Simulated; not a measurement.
# Random alloy of the zinc-blende GaP-InP line, x = 0.5 (64 atoms) under strain, part 3 of 3

Aim: relax random alloy of the zinc-blende GaP-InP line, x = 0.5 (64 atoms), then change its volume and shape to read moduli from the stress.

Kohn-Sham DFT, LDA, PAW (set soft_2), plane waves.

The cell: 16 In, 32 P and 16 Ga. Only the Γ point is sampled.

So far. Step 10 (Stretched by 1 % along x): The relaxation converged after 2 steps, 1.0e-6 eV below its start, with a largest force component of 0.022 eV/Å. Step 10 (Stretched by 1 % along x): Stretched by 1 % along x: the energy stands 0.0541 eV above that of the reference, at a pressure of -0.818 GPa.

**11. Compressed by 1 % along x**

The relaxed cell is strained along x alone, which gives the stiffness along x and its coupling to y and z.

The input, input.yaml:

```yaml
crystal:
  lattice:
    - [11.11926, 0.00069, -0.00047]
    - [0.00068, 11.23297, -0.00108]
    - [-0.00047, -0.00108, 11.22173]
  atoms:
    [... the 64 atom lines of step 4 ...]
kpoints:
  mp_grid: { grid: [1, 1, 1] }
hamiltonian:
  xc: lda
scf:
  occupations: { method: fermi_dirac, width: 0.05 }
output:
  forces: true
  eigenvalues: true
  stress: true
relax:
  f_tol: 0.05
  max_steps: 70
```

Launch:

```bash
$ dft run input.yaml --threads 4 --pin off --max-ram 8192MiB --backend cpu --events-out ev --progress --plain --runs-dir out
```

Numbers of over 12 decimals in the logs are rounded to 6 here.

Output:

```text
[...]
Crystal: 64 atoms, lattice volume = 1401.620 Å³
Basis set: ecut = 420 eV, 27419 PW (Γ)
Bands: 352, of which v1, the nominal top of the filled ones, is band 288 counted from 1 (287 counted from 0)
Symmetry: 1 space group operations
[...]
k-points: 1
[...]
SCF iter   1: F=—  HF=-169871.159857 eV  |F-HF|=—  |Δ(HF+E_count)|=         —  Δρ=5.99e-3  dr2=3.54e-1  ethr=1.77e-3  ⟨swp⟩=8.0  Hψ=1566  notcnv=0  defer=13
[...]
SCF iter   5: F=—  HF=-169870.972582 eV  |F-HF|=—  |Δ(HF+E_count)|=   5.48e-4  Δρ=6.49e-5  dr2=8.21e-5  ethr=1.11e-7  ⟨swp⟩=2.0  Hψ=594  notcnv=0  defer=47
SCF iter   6: F=-169870.972591 eV  HF=-169870.972590 eV  |F-HF|=1.31e-6  |Δ(HF+E_count)|=   7.36e-6  Δρ=2.26e-5  dr2=9.82e-6  ethr=1.09e-8  ⟨swp⟩=16.0  Hψ=1911  notcnv=0
SCF 1 converged in 6 iterations: F = -169870.972591 eV  dr2 = 9.82e-6
[...]
relax step   1: F+E_penalty+E_count = -169870.97259082 eV  Δ(F+E_penalty+E_count) = +0.000e0 eV  max|allowed force component| = 1.722e-2 eV/Å  Δτ_max = 0.0000 Å  (6 SCF iters, dr2 threshold 6.25e-5 eV, accepted)
[...]
SCF iter   4: F=-169870.972592 eV  HF=-169870.972592 eV  |F-HF|=3.94e-8  |Δ(HF+E_count)|=   9.35e-8  Δρ=1.64e-6  dr2=4.08e-8  ethr=1.74e-11  ⟨swp⟩=6.0  Hψ=1402  notcnv=0
SCF 2 converged in 4 iterations: F = -169870.972592 eV  dr2 = 4.08e-8
relax step   2: F+E_penalty+E_count = -169870.97259167 eV  Δ(F+E_penalty+E_count) = -8.525e-7 eV  max|allowed force component| = 1.729e-2 eV/Å  Δτ_max = 0.0000 Å  (4 SCF iters, accepted)
SCF converged after 4 iterations
Free energy (F): -169870.972592 eV
[...]
Internal energy: -169870.972443 eV  (E = F + TS)
E sigma→0 (E₀):  -169870.972517 eV
Entropy (-TS):   -0.000149 eV (-0.002 meV/atom)
Fermi energy:    7.854143 eV
[...]
Σ components = -169870.972592   (vs F -169870.972592, Δ=0.00e0)
--- Forces (eV/Å), atoms counted from 1 ---
  atom   1  In     0.00235672    -0.00134184     0.01086410
  atom   2  P      0.00104977     0.00762063     0.00696563
  atom   3  Ga     0.00471557     0.00966440    -0.00722289
  atom   4  P      0.00859971    -0.00046180     0.00305557
[...]
atom  64  P      0.00378275    -0.00189012     0.00339245
  max |Σ_I F_I| component: 4.13e-5 eV/Å
--- Stress (GPa, compression-positive) ---
        1.182119       0.014805       0.001843
        0.014805       0.615334       0.004536
        0.001843       0.004536       0.613764
  P = ⅓ Tr σ = 0.8037 GPa (8.037 kbar)
--- Band table (eV) ---
[...]
--- Relaxed structure (2 steps of the walk, 2 accepted, 0 SCFs on fresh bases) ---
  F+E_penalty+E_count = -169870.97259167 eV   max|allowed force component| = 1.729e-2 eV/Å
  atoms:
    - { symbol: In, position: [0.0065, 0.0046, 0.0027] }
    - { symbol: P, position: [0.13105, 0.13453, 0.13597] }
    - { symbol: Ga, position: [0.0031, 0.254380, 0.253610] }
    - { symbol: P, position: [0.119190, 0.366570, 0.384780] }
[...]
- { symbol: P, position: [0.877260, 0.875540, 0.624740] }
```

Wall time 48 s (4 threads of Arm Neoverse N1, shared host); peak memory 1.6 GiB; 3 min of CPU time.

The relaxation converged after 2 steps, 1.0e-6 eV below its start, with a largest force component of 0.017 eV/Å.

Compressed by 1 % along x: the energy stands 0.0500 eV above that of the reference, at a pressure of 0.804 GPa.

**12. Sheared by 2 % in xy**

A shear of the relaxed cell gives the modulus that volume changes can't reach.

input.yaml, the sections that differ from step 11:

```yaml
crystal:
  lattice:
    - [11.23159, 0.11301, -0.00047]
    - [0.11302, 11.23298, -0.00108]
    - [-0.00048, -0.00108, 11.22173]
  atoms:
    [... the 64 atom lines of step 4 ...]
# kpoints, hamiltonian, scf, output, relax: as in step 11
```

Output:

```text
[...]
Crystal: 64 atoms, lattice volume = 1415.638 Å³
Basis set: ecut = 420 eV, 27701 PW (Γ)
Bands: 352, of which v1, the nominal top of the filled ones, is band 288 counted from 1 (287 counted from 0)
Symmetry: 1 space group operations
[...]
k-points: 1
[...]
SCF iter   1: F=—  HF=-169871.069538 eV  |F-HF|=—  |Δ(HF+E_count)|=         —  Δρ=5.96e-3  dr2=3.58e-1  ethr=1.77e-3  ⟨swp⟩=8.0  Hψ=1564  notcnv=0  defer=19
[...]
SCF iter   5: F=—  HF=-169870.881331 eV  |F-HF|=—  |Δ(HF+E_count)|=   5.77e-4  Δρ=6.40e-5  dr2=8.10e-5  ethr=1.14e-7  ⟨swp⟩=2.0  Hψ=594  notcnv=0  defer=47
SCF iter   6: F=-169870.881341 eV  HF=-169870.881339 eV  |F-HF|=1.29e-6  |Δ(HF+E_count)|=   8.77e-6  Δρ=2.22e-5  dr2=9.52e-6  ethr=1.09e-8  ⟨swp⟩=18.0  Hψ=1928  notcnv=0
SCF 1 converged in 6 iterations: F = -169870.881341 eV  dr2 = 9.52e-6
[...]
relax step   1: F+E_penalty+E_count = -169870.88134067 eV  Δ(F+E_penalty+E_count) = +0.000e0 eV  max|allowed force component| = 1.954e-1 eV/Å  Δτ_max = 0.0000 Å  (6 SCF iters, dr2 threshold 6.25e-5 eV, accepted)
[...]
relax step   2: F+E_penalty+E_count = -169870.92275150 eV  Δ(F+E_penalty+E_count) = -4.141e-2 eV  max|allowed force component| = 7.328e-2 eV/Å  Δτ_max = 0.0149 Å  (6 SCF iters, accepted)
[...]
relax step   3: F+E_penalty+E_count = -169870.92537443 eV  Δ(F+E_penalty+E_count) = -2.623e-3 eV  max|allowed force component| = 3.891e-2 eV/Å  Δτ_max = 0.0093 Å  (6 SCF iters, accepted)
SCF converged after 6 iterations
Free energy (F): -169870.925374 eV
[...]
Internal energy: -169870.925013 eV  (E = F + TS)
E sigma→0 (E₀):  -169870.925194 eV
Entropy (-TS):   -0.000361 eV (-0.006 meV/atom)
Fermi energy:    7.700467 eV
[...]
Σ components = -169870.925374   (vs F -169870.925374, Δ=0.00e0)
--- Forces (eV/Å), atoms counted from 1 ---
  atom   1  In     0.00158670    -0.00077397     0.01951661
  atom   2  P     -0.01327755    -0.01488155     0.01078221
  atom   3  Ga    -0.00120107     0.00292000    -0.01899890
  atom   4  P      0.01413288     0.01888183     0.01536727
[...]
atom  64  P      0.00115038     0.00097486     0.00358819
  max |Σ_I F_I| component: 3.94e-5 eV/Å
--- Stress (GPa, compression-positive) ---
       -0.015668      -1.104990       0.007028
       -1.104990      -0.012519       0.003666
        0.007028       0.003666      -0.030684
  P = ⅓ Tr σ = -0.0196 GPa (-0.196 kbar)
--- Band table (eV) ---
[...]
--- Relaxed structure (3 steps of the walk, 3 accepted, 0 SCFs on fresh bases) ---
  F+E_penalty+E_count = -169870.92537443 eV   max|allowed force component| = 3.891e-2 eV/Å
  atoms:
    - { symbol: In, position: [0.00670424, 0.00503574, 0.00342313] }
    - { symbol: P, position: [0.131208, 0.134692, 0.135397] }
    - { symbol: Ga, position: [0.0032074, 0.254754, 0.254348] }
    - { symbol: P, position: [0.119067, 0.366526, 0.384373] }
[...]
- { symbol: P, position: [0.877473, 0.875728, 0.623958] }
```

Elapsed: 83 s, on 4 threads; peak memory 1.6 GiB; 5.2 min of CPU time.

The relaxation converged after 3 steps, 0.0440 eV below its start, with a largest force component of 0.039 eV/Å.

Sheared by 2 % in xy: the energy stands 0.0972 eV above that of the reference, at a pressure of -0.0196 GPa.

**13. Pressure against volume**

Atoms are relaxed at each volume, in the scaled cell.

| volume change (%) | volume (Å³/atom) | energy change (meV/atom) | pressure (GPa) | largest move on relaxing (Å) | bonds | gap (eV) |
| --- | --- | --- | --- | --- | --- | --- |
| -10 | 19.909 | 66.86 | 10.68 | 0.02 | 128 | 1.13 |
| -6 | 20.794 | 22.18 | 5.70 | 0.01 | 128 | 1.22 |
| -3 | 21.458 | 5.15 | 2.60 | 0.01 | 128 | 1.12 |
| +0 | 22.122 | 0.00 | -0.03 | - | 128 | 0.956 |
| +3 | 22.785 | 4.84 | -2.25 | 0.01 | 128 | 0.787 |
| +6 | 23.449 | 18.16 | -4.13 | 0.01 | 128 | 0.615 |

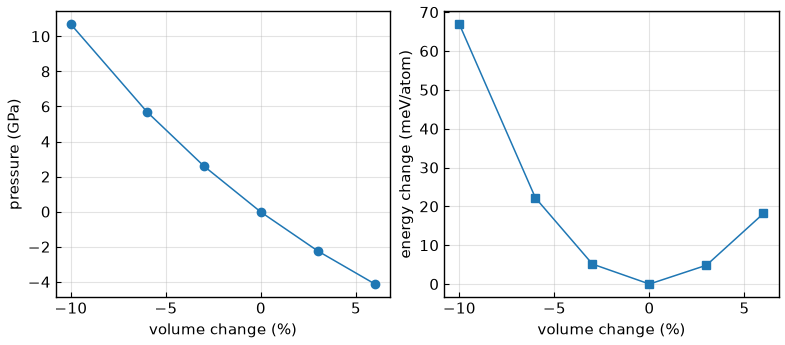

Pressure and energy against volume.

**14. Uniaxial strain and shear**

Stress (GPa, compression positive) less that of the relaxed cell, atoms relaxed:

| strain | xx | yy | zz | xy | energy change (meV/atom) |
| --- | --- | --- | --- | --- | --- |
| stretched by 1 % along x | -1.188 | -0.595 | -0.595 | 0.000 | 0.85 |
| compressed by 1 % along x | 1.209 | 0.640 | 0.640 | 0.000 | 0.78 |
| sheared by 2 % in xy | 0.011 | 0.012 | -0.005 | -1.119 | 1.52 |

**15. What came out**

The bulk modulus, from the slope of pressure against ln V over the three points nearest the relaxed volume, is 80.8 GPa; a quadratic over all points gives a pressure derivative of about 4.8. The gap goes from 1.13 eV at the smallest volume to 0.615 eV at the largest, -3.5 eV per unit of ln V by a straight line, not monotonically (lowest 0.615, highest 1.22 eV), on the run's k-points. In the Cartesian axes of the cell, finite differences give C11 = 120, C12 = 61.8, C13 = 61.7 and C66 = 56.0 GPa (the shear of 2 % is the engineering strain, εxy = 0.01). The mean of C11, C12 and C13, which equals the bulk modulus in a cubic or isotropic solid, is 81.1 GPa: it agrees with the bulk modulus within 10 %.

Caveats: Strains are finite and relaxations stop at the force tolerance of the input, which can leave moduli too stiff; they are those of a static cell at zero temperature. Volumes are changed with the cell's shape held, so in an anisotropic solid the modulus lies over the one under free hydrostatic load. The program notes that the SCF threshold of the relaxations is loose for the stress. The host structure and its lattice constant were typed by rule, without a check against the phase diagram.

The DFT runs together took 11 min of wall time.

[Logs are printed without paths, hosts, clocks, repeated set-up lines and the standing remarks that a program may print on its own settings, such as how far it seeks lower states.]

[Hosts, paths, dates, database ids (printed as entryN), source tags and the programs' standing remarks are cut or masked in the printed files.]
